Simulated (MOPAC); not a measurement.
**Run report: GeHSF$_{3}$, geometry relaxation**

The run: geometry relaxation of GeHSF$_{3}$, SMILES [F][Ge]([F])([F])[SH]. Method and program: PM6-D3, closed shell, dispersion D3 (MOPAC 23.2.5).

The atoms were displaced at random from an optimised geometry.

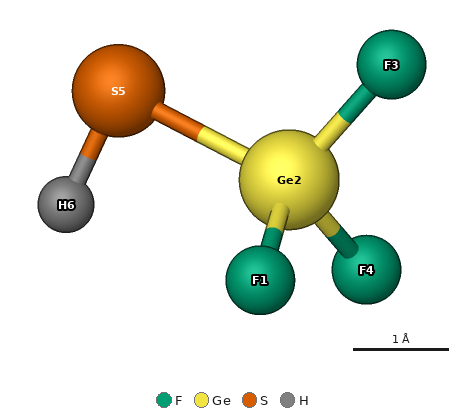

Fig. 1: The structure as given in the input (ball-and-stick view, seen at a tilt; atoms are numbered from 1 in the order of the input). Sticks mark near contacts. Bond lengths as drawn: F–Ge 1.69 to 1.72 Å, Ge–S 2.17 Å and H–S 1.35 Å.

### Input file (f3gehs.mop)
```
PM6-D3 BONDS CYCLES=300 DISP GNORM=0.05 PRECISE AUX(PRECISION=6) T=10M THREADS=1
F3GeHS

F     -0.785401    -1.061646     1.268364
Ge     0.255922    -0.395924     0.070718
F      1.862251    -0.802710     0.504596
F     -0.127752    -1.222687    -1.354292
S      0.086130     1.760740    -0.111483
H     -1.225439     1.671327    -0.402439
```

Hardware: 1 thread of Arm Neoverse N1, 54 GiB of memory available, shared host.

Run as:
```bash
mopac f3gehs.mop
```

### Output
```
MOPAC v23.2.5
PM6-D3 CALCULATION RESULTS

 *  PM6-D3     - CORRECT DISPERSION USING D3 METHOD
 *  PRECISE    - TIGHTER CRITERIA TO BE USED
 *  THREADS=1  - MULTI-THREADING NOT USED
 *  CYCLES=    - DO A MAXIMUM OF 300 STEPS
 *  GNORM      - EXIT WHEN GRADIENT NORM DROPS BELOW 0.050
 *  AUX        - OUTPUT AUXILIARY INFORMATION
 *  DISP       - PRINT DISPERSION AND HYDROGEN BOND ENERGIES
 *  BONDS      - FINAL BOND-ORDER MATRIX TO BE PRINTED
PM6-D3 BONDS CYCLES=300 DISP GNORM=0.05 PRECISE AUX(PRECISION=6) T=10M THREADS=1
 F3GeHS

   ATOM   CHEMICAL          X               Y               Z
  NUMBER   SYMBOL      (ANGSTROMS)     (ANGSTROMS)     (ANGSTROMS)

     1       F         -0.78540100  *  -1.06164600  *   1.26836400  *
     2      Ge          0.25592200  *  -0.39592400  *   0.07071800  *
     3       F          1.86225100  *  -0.80271000  *   0.50459600  *
     4       F         -0.12775200  *  -1.22268700  *  -1.35429200  *
     5       S          0.08613000  *   1.76074000  *  -0.11148300  *
     6       H         -1.22543900  *   1.67132700  *  -0.40243900  *

          CARTESIAN COORDINATES

    NO.       ATOM           X           Y           Z

     1         F         -0.7854     -1.0616      1.2684
     2        Ge          0.2559     -0.3959      0.0707
     3         F          1.8623     -0.8027      0.5046
     4         F         -0.1278     -1.2227     -1.3543
     5         S          0.0861      1.7607     -0.1115
     6         H         -1.2254      1.6713     -0.4024

           Empirical Formula: H F3 Ge S  =     6 atoms

      MOLECULAR POINT GROUP   :   C1

      RHF CALCULATION, NO. OF DOUBLY OCCUPIED LEVELS = 16

          Geometry optimization using EF

          DIAGONAL MATRIX USED AS START HESSIAN
```

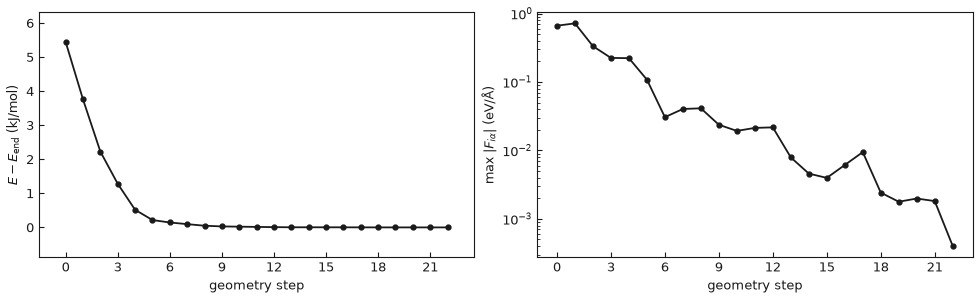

Fig. 2: Progress of the relaxation, step by step (steps are counted from 0).

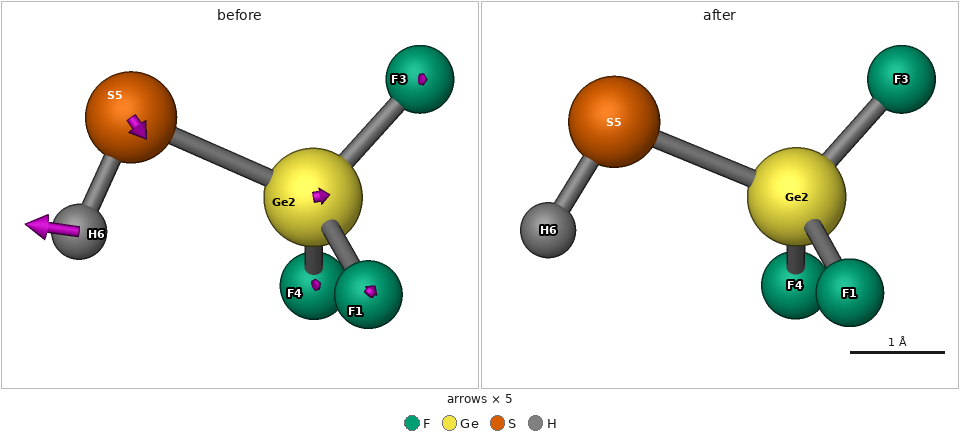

Fig. 3: Before (left) and after (right) the relaxation, at one scale (ball-and-stick view, seen at a tilt). The pink arrows give the displacements, magnified 5 times. After 22 geometry steps the energy has fallen by 5.45 kJ/mol. Largest force component: 0.67 eV/Å at the start, 0.0004 eV/Å at the end. The largest move after the best rigid fit is that of H6, 0.12 Å. Largest moves by element: H 0.12 Å, S 0.06 Å, Ge 0.04 Å, F 0.03 Å. Among the contacts that change: F1–Ge2 1.721 → 1.699 Å, Ge2–F3 1.713 → 1.695 Å, Ge2–S5 2.171 → 2.154 Å, S5–H6 1.346 → 1.361 Å. Among the angles that change: Ge2–S5–H6 91.6° → 99.9°. (Atoms are counted from 1 in the order of the input.)

```
 CYCLE:     1 TIME:   0.008 TIME LEFT: 10.00M  GRAD.:    31.229 HEAT: -224.3987
 CYCLE:     2 TIME:   0.008 TIME LEFT: 10.00M  GRAD.:    26.427 HEAT: -224.8019
 CYCLE:     3 TIME:   0.008 TIME LEFT: 10.00M  GRAD.:    15.531 HEAT: -225.1682
 CYCLE:     4 TIME:   0.000 TIME LEFT: 10.00M  GRAD.:    10.572 HEAT: -225.3939
 CYCLE:     5 TIME:   0.008 TIME LEFT: 10.00M  GRAD.:     9.033 HEAT: -225.5762
 CYCLE:     6 TIME:   0.000 TIME LEFT: 10.00M  GRAD.:     4.362 HEAT: -225.6485
 CYCLE:     7 TIME:   0.008 TIME LEFT: 10.00M  GRAD.:     2.038 HEAT: -225.6656
 CYCLE:     8 TIME:   0.000 TIME LEFT: 10.00M  GRAD.:     1.963 HEAT: -225.6770
 CYCLE:     9 TIME:   0.000 TIME LEFT: 10.00M  GRAD.:     1.854 HEAT: -225.6883
 CYCLE:    10 TIME:   0.008 TIME LEFT: 10.00M  GRAD.:     0.944 HEAT: -225.6931
 CYCLE:    11 TIME:   0.000 TIME LEFT: 10.00M  GRAD.:     0.831 HEAT: -225.6949
 CYCLE:    12 TIME:   0.008 TIME LEFT: 10.00M  GRAD.:     1.041 HEAT: -225.6966
 CYCLE:    13 TIME:   0.000 TIME LEFT: 10.00M  GRAD.:     0.980 HEAT: -225.6982
 CYCLE:    14 TIME:   0.008 TIME LEFT: 10.00M  GRAD.:     0.305 HEAT: -225.6991
 CYCLE:    15 TIME:   0.000 TIME LEFT: 10.00M  GRAD.:     0.196 HEAT: -225.6993
 CYCLE:    16 TIME:   0.008 TIME LEFT: 10.00M  GRAD.:     0.229 HEAT: -225.6994
 CYCLE:    17 TIME:   0.000 TIME LEFT: 10.00M  GRAD.:     0.299 HEAT: -225.6995
 CYCLE:    18 TIME:   0.008 TIME LEFT: 10.00M  GRAD.:     0.359 HEAT: -225.6998
 CYCLE:    19 TIME:   0.000 TIME LEFT: 10.00M  GRAD.:     0.120 HEAT: -225.7000
 CYCLE:    20 TIME:   0.000 TIME LEFT: 10.00M  GRAD.:     0.097 HEAT: -225.7000
 CYCLE:    21 TIME:   0.008 TIME LEFT: 10.00M  GRAD.:     0.095 HEAT: -225.7000
 CYCLE:    22 TIME:   0.000 TIME LEFT: 10.00M  GRAD.:     0.070 HEAT: -225.7001
 CYCLE:    23 TIME:   0.008 TIME LEFT: 10.00M  GRAD.:     0.016 HEAT: -225.7001

     GRADIENT =  0.01616 IS LESS THAN CUTOFF =  0.05000

 -------------------------------------------------------------------------------
 PM6-D3 BONDS CYCLES=300 DISP GNORM=0.05 PRECISE AUX(PRECISION=6) T=10M THREADS=1
 F3GeHS

     GEOMETRY OPTIMISED USING EIGENVECTOR FOLLOWING (EF).
     SCF FIELD WAS ACHIEVED

                              PM6-D3 CALCULATION

          FINAL HEAT OF FORMATION =       -225.70008 KCAL/MOL =    -944.32914 KJ/MOL

          TOTAL ENERGY            =     -38865.17602 KCAL/MOL = ELECTRONIC ENERGY + CORE-CORE REPULSION
          ENERGY OF ATOMS         =      38640.54434 KCAL/MOL
                              SUM =       -224.63168 KCAL/MOL
          DISPERSION ENERGY       =         -1.03588 KCAL/MOL
          H-BOND ENERGY           =         -0.03252 KCAL/MOL
                              SUM =       -225.70008 KCAL/MOL = FINAL HEAT OF FORMATION

          TOTAL ENERGY            =      -1685.35354 EV
          ELECTRONIC ENERGY       =      -3736.98795 EV
          CORE-CORE REPULSION     =       2051.63441 EV
          COSMO AREA              =        119.01 SQUARE ANGSTROMS
          COSMO VOLUME            =        107.76 CUBIC ANGSTROMS

          GRADIENT NORM           =          0.01616          =       0.00660 PER ATOM
          IONIZATION POTENTIAL    =         10.544290 EV
          HOMO LUMO ENERGIES (EV) =        -10.544 -1.596
          NO. OF FILLED LEVELS    =         16
          MOLECULAR WEIGHT        =        162.6531         POINT GROUP:  Cs

          MOLECULAR DIMENSIONS (Angstroms)

            Atom       Atom       Distance
            H     6    F     3     4.17758
            S     5    F     4     2.87092
            F     1    S     5     2.38829

          SCF CALCULATIONS        =         25

          WALL-CLOCK TIME         =      0.102 SECONDS
          COMPUTATION TIME        =      0.103 SECONDS

   ATOM   CHEMICAL          X               Y               Z
  NUMBER   SYMBOL      (ANGSTROMS)     (ANGSTROMS)     (ANGSTROMS)

     1       F         -0.77452814  *  -1.04014840  *   1.26311549  *
     2      Ge          0.26805852  *  -0.40487762  *   0.08121214  *
     3       F          1.85945884  *  -0.81079570  *   0.50184965  *
     4       F         -0.12482732  *  -1.21278272  *  -1.36114944  *
     5       S          0.06429462  *   1.73142377  *  -0.10906303  *
     6       H         -1.25306698  *   1.81142385  *  -0.44066345  *

                             CARTESIAN COORDINATES

   1    F       -0.774528136    -1.040148395     1.263115491
   2   Ge        0.268058523    -0.404877625     0.081212142
   3    F        1.859458841    -0.810795703     0.501849646
   4    F       -0.124827321    -1.212782725    -1.361149439
   5    S        0.064294616     1.731423768    -0.109063028
   6    H       -1.253066982     1.811423850    -0.440663450

           Empirical Formula: H F3 Ge S  =     6 atoms

      MOLECULAR POINT GROUP   :   Cs

                  EIGENVALUES
 -39.75416 -39.56579 -39.24924 -30.79102 -19.22510 -16.38015 -16.24609 -16.19709
 -15.45874 -15.43357 -15.40127 -14.52614 -14.27559 -14.03336 -11.59005 -10.54429
  -1.59553  -0.70433   0.11494   0.34286   0.38632   0.72612   0.73434   1.00639
   1.07622   2.40870

              NET ATOMIC CHARGES AND DIPOLE CONTRIBUTIONS

  ATOM NO.   TYPE          CHARGE      No. of ELECS.   s-Pop       p-Pop       d-Pop
    1          F          -0.478572        7.4786     1.96084     5.51773
    2         Ge           1.646488        2.3535     1.04840     1.30511
    3          F          -0.459466        7.4595     1.96047     5.49899
    4          F          -0.478543        7.4785     1.96084     5.51770
    5          S          -0.452864        6.4529     1.93073     4.39146     0.13068
    6          H           0.222957        0.7770     0.77704
 DIPOLE           X         Y         Z       TOTAL
 POINT-CHG.    -1.398     1.940    -0.475     2.438
 HYBRID         0.311     0.345     0.055     0.468
 SUM           -1.087     2.285    -0.420     2.565

          ATOMIC ORBITAL ELECTRON POPULATIONS

     Atom    s        px        py        pz      x^2-y^2     xz        z^2       yz        xy
    1  F   1.96084   1.81709   1.92108   1.77957
    2 Ge   1.04840   0.41609   0.47332   0.41570
    3  F   1.96047   1.60425   1.94989   1.94486
    4  F   1.96084   1.94732   1.88872   1.68167
    5  S   1.93073   1.22372   1.27318   1.89456   0.06986   0.01419   0.02477   0.02015   0.00171
    6  H   0.77704

          BONDING CONTRIBUTION OF EACH M.O.

  0.2045  0.1992  0.1667  0.5952  1.3534  0.5799  0.4666  0.4393  0.0622  0.0639
  0.0606  1.0100  0.7869  1.1998  1.1751  0.1008 -2.2827 -0.2988 -1.1169 -0.3797
 -0.4322 -0.4158 -0.0235 -0.9351 -0.9093 -1.6704

            (VALENCIES)   BOND ORDERS

     1  F     (0.835)     2 Ge 0.709     5  S 0.056     4  F 0.035     3  F 0.034

     2 Ge     (3.025)     5  S 0.863     3  F 0.737     4  F 0.709     1  F 0.709

     3  F     (0.856)     2 Ge 0.737     5  S 0.046     4  F 0.034     1  F 0.034

     4  F     (0.836)     2 Ge 0.709     5  S 0.056     1  F 0.035     3  F 0.034

     5  S     (1.962)     6  H 0.941     2 Ge 0.863     1  F 0.056     4  F 0.056     3  F 0.046

     6  H     (0.950)     5  S 0.941

 *                    *
 * JOB ENDED NORMALLY *
 *                    *

 TOTAL JOB TIME:             0.11 SECONDS

 == MOPAC DONE ==
```

### Trajectory as extended XYZ (Å, eV, eV/Å), 16 of the 23 frames kept, from step=0 to step=22
```
6
Properties=species:S:1:pos:R:3:forces:R:3 step=0 energy=-9.73085
F    -0.7854   -1.0616    1.2684    0.2858   0.2500  -0.3668
Ge    0.2559   -0.3959    0.0707    0.4238  -0.0764   0.6651
F     1.8623   -0.8027    0.5046   -0.3580   0.0732  -0.1017
F    -0.1278   -1.2227   -1.3543   -0.0540  -0.0413  -0.1480
S     0.0861    1.7607   -0.1115    0.1573  -0.5936   0.0787
H    -1.2254    1.6713   -0.4024   -0.4549   0.3881  -0.1273
6
Properties=species:S:1:pos:R:3:forces:R:3 step=1 energy=-9.74833
F    -0.7807   -1.0521    1.2477   -0.1911  -0.0810   0.2318
Ge    0.2605   -0.3944    0.0961    0.2214  -0.1922  -0.7189
F     1.8544   -0.7975    0.4918    0.1234  -0.0559   0.0642
F    -0.1312   -1.2227   -1.3650    0.1088   0.3036   0.4694
S     0.0858    1.7449   -0.1144   -0.0206  -0.3026   0.0383
H    -1.2344    1.6835   -0.4096   -0.2419   0.3281  -0.0847
6
Properties=species:S:1:pos:R:3:forces:R:3 step=3 energy=-9.77401
F    -0.7834   -1.0439    1.2581    0.0926   0.0713  -0.0970
Ge    0.2684   -0.3986    0.0801   -0.0772  -0.2250   0.1387
F     1.8551   -0.7964    0.5007    0.1689  -0.0730   0.0464
F    -0.1334   -1.2097   -1.3569   -0.0026  -0.0091  -0.0336
S     0.0794    1.7279   -0.1090   -0.1652   0.0255  -0.0366
H    -1.2463    1.7184   -0.4227   -0.0164   0.2102  -0.0179
6
Properties=species:S:1:pos:R:3:forces:R:3 step=4 energy=-9.78191
F    -0.7812   -1.0341    1.2613   -0.0122  -0.0345   0.0263
Ge    0.2700   -0.4127    0.0826    0.1430   0.1949  -0.0006
F     1.8673   -0.8018    0.5079   -0.0776  -0.0251  -0.0252
F    -0.1360   -1.2004   -1.3665    0.0161  -0.0302   0.0055
S     0.0685    1.7322   -0.1125    0.0543  -0.2231   0.0324
H    -1.2504    1.7543   -0.4282   -0.1237   0.1180  -0.0384
6
Properties=species:S:1:pos:R:3:forces:R:3 step=6 energy=-9.78579
F    -0.7809   -1.0307    1.2620    0.0281  -0.0204  -0.0098
Ge    0.2748   -0.4107    0.0827   -0.0293   0.0173   0.0012
F     1.8672   -0.8059    0.5087   -0.0148  -0.0307  -0.0118
F    -0.1368   -1.1973   -1.3670    0.0304  -0.0241   0.0262
S     0.0630    1.7224   -0.1118   -0.0130   0.0303  -0.0029
H    -1.2573    1.7816   -0.4371   -0.0013   0.0276  -0.0029
6
Properties=species:S:1:pos:R:3:forces:R:3 step=7 energy=-9.78628
F    -0.7800   -1.0327    1.2593    0.0038  -0.0263   0.0217
Ge    0.2747   -0.4089    0.0831   -0.0079   0.0403   0.0104
F     1.8662   -0.8090    0.5068   -0.0040  -0.0228  -0.0054
F    -0.1352   -1.1992   -1.3627    0.0158  -0.0403  -0.0238
S     0.0621    1.7244   -0.1119   -0.0045   0.0284  -0.0001
H    -1.2577    1.7862   -0.4385   -0.0031   0.0206  -0.0027
6
Properties=species:S:1:pos:R:3:forces:R:3 step=9 energy=-9.78698
F    -0.7777   -1.0387    1.2578    0.0062  -0.0018   0.0183
Ge    0.2738   -0.4039    0.0838   -0.0146   0.0082   0.0009
F     1.8636   -0.8173    0.5030   -0.0082   0.0050  -0.0003
F    -0.1303   -1.2062   -1.3578    0.0090  -0.0140  -0.0237
S     0.0601    1.7310   -0.1120    0.0007  -0.0020   0.0035
H    -1.2586    1.7989   -0.4429    0.0068   0.0046   0.0014
6
Properties=species:S:1:pos:R:3:forces:R:3 step=10 energy=-9.78706
F    -0.7769   -1.0392    1.2591    0.0134   0.0054   0.0053
Ge    0.2732   -0.4034    0.0835   -0.0193  -0.0090  -0.0041
F     1.8629   -0.8180    0.5029   -0.0135   0.0091  -0.0021
F    -0.1291   -1.2075   -1.3587    0.0113  -0.0010  -0.0041
S     0.0600    1.7319   -0.1116   -0.0016  -0.0078   0.0028
H    -1.2585    1.8009   -0.4434    0.0096   0.0033   0.0021
6
Properties=species:S:1:pos:R:3:forces:R:3 step=12 energy=-9.78720
F    -0.7744   -1.0381    1.2633    0.0112   0.0059  -0.0100
Ge    0.2706   -0.4037    0.0819   -0.0112  -0.0217  -0.0058
F     1.8604   -0.8174    0.5029   -0.0125   0.0097  -0.0046
F    -0.1256   -1.2097   -1.3618    0.0078   0.0103   0.0190
S     0.0608    1.7320   -0.1101   -0.0021  -0.0070   0.0000
H    -1.2570    1.8047   -0.4432    0.0068   0.0028   0.0014
6
Properties=species:S:1:pos:R:3:forces:R:3 step=13 energy=-9.78724
F    -0.7729   -1.0370    1.2650   -0.0020  -0.0026  -0.0042
Ge    0.2691   -0.4045    0.0810   -0.0006  -0.0058  -0.0004
F     1.8588   -0.8161    0.5028    0.0006   0.0052  -0.0024
F    -0.1236   -1.2103   -1.3629   -0.0004   0.0019   0.0079
S     0.0615    1.7314   -0.1092    0.0003  -0.0011  -0.0013
H    -1.2558    1.8068   -0.4427    0.0022   0.0024   0.0003
6
Properties=species:S:1:pos:R:3:forces:R:3 step=15 energy=-9.78725
F    -0.7735   -1.0375    1.2640   -0.0036  -0.0040   0.0019
Ge    0.2694   -0.4045    0.0814   -0.0011   0.0022   0.0012
F     1.8592   -0.8157    0.5024    0.0033   0.0038  -0.0003
F    -0.1241   -1.2100   -1.3620   -0.0016  -0.0036  -0.0028
S     0.0616    1.7313   -0.1095    0.0007  -0.0004  -0.0003
H    -1.2558    1.8067   -0.4426    0.0022   0.0020   0.0004
6
Properties=species:S:1:pos:R:3:forces:R:3 step=16 energy=-9.78726
F    -0.7739   -1.0380    1.2637   -0.0036  -0.0040   0.0035
Ge    0.2693   -0.4046    0.0816   -0.0008   0.0047   0.0014
F     1.8594   -0.8151    0.5021    0.0038   0.0030   0.0007
F    -0.1243   -1.2101   -1.3616   -0.0022  -0.0053  -0.0061
S     0.0619    1.7313   -0.1096    0.0009   0.0000   0.0001
H    -1.2555    1.8071   -0.4424    0.0019   0.0016   0.0003
6
Properties=species:S:1:pos:R:3:forces:R:3 step=18 energy=-9.78728
F    -0.7750   -1.0401    1.2635    0.0018  -0.0001  -0.0009
Ge    0.2680   -0.4049    0.0819    0.0012   0.0009  -0.0010
F     1.8596   -0.8114    0.5009   -0.0008   0.0004   0.0024
F    -0.1240   -1.2118   -1.3612   -0.0023  -0.0021  -0.0015
S     0.0641    1.7312   -0.1096   -0.0003   0.0007   0.0008
H    -1.2533    1.8108   -0.4412    0.0003   0.0001   0.0001
6
Properties=species:S:1:pos:R:3:forces:R:3 step=19 energy=-9.78728
F    -0.7748   -1.0399    1.2637    0.0018   0.0001  -0.0018
Ge    0.2680   -0.4049    0.0817    0.0010  -0.0006  -0.0010
F     1.8595   -0.8115    0.5012   -0.0011   0.0007   0.0017
F    -0.1240   -1.2119   -1.3614   -0.0017  -0.0008   0.0005
S     0.0640    1.7313   -0.1094   -0.0002   0.0004   0.0005
H    -1.2534    1.8108   -0.4412    0.0003   0.0003   0.0001
6
Properties=species:S:1:pos:R:3:forces:R:3 step=21 energy=-9.78728
F    -0.7745   -1.0399    1.2634    0.0007   0.0000  -0.0013
Ge    0.2680   -0.4049    0.0813    0.0001  -0.0014  -0.0004
F     1.8594   -0.8112    0.5017   -0.0008   0.0005   0.0001
F    -0.1245   -1.2125   -1.3614   -0.0001   0.0008   0.0018
S     0.0641    1.7314   -0.1091    0.0000  -0.0001  -0.0003
H    -1.2532    1.8111   -0.4409    0.0001   0.0002   0.0000
6
Properties=species:S:1:pos:R:3:forces:R:3 step=22 energy=-9.78728
F    -0.7745   -1.0401    1.2631    0.0000  -0.0002   0.0001
Ge    0.2681   -0.4049    0.0812   -0.0002  -0.0001   0.0002
F     1.8595   -0.8108    0.5019   -0.0001   0.0000  -0.0001
F    -0.1248   -1.2128   -1.3611    0.0002   0.0004   0.0001
S     0.0643    1.7314   -0.1091    0.0001  -0.0001  -0.0003
H    -1.2531    1.8114   -0.4407   -0.0001   0.0000   0.0000
```

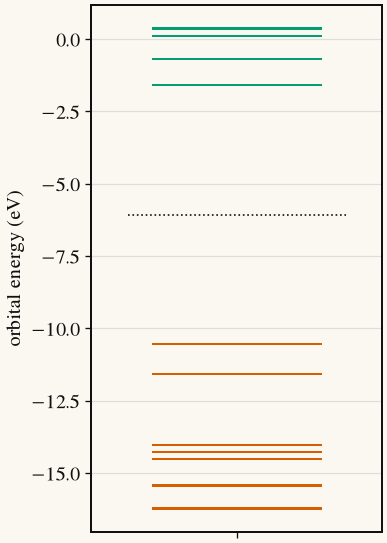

Fig. 4: Orbital energies near the frontier; the dotted line parts filled from empty levels, and levels within 0.02 eV of each other stand side by side. Highest filled −10.54 eV, lowest empty −1.60 eV, 8.94 eV apart.

### Results in brief

```csv
quantity,value
outcome,converged
total energy,−61.935600 hartree
dispersion energy,−0.001651 hartree
heat of formation,−225.70 kcal/mol
basis functions,26
largest force,0.000 eV/Å
HOMO,−10.54 eV
LUMO,−1.60 eV
dipole moment,2.57 D
peak memory,0.073 GiB
```

### Notes

MOPAC's energies along a path are heats of formation.
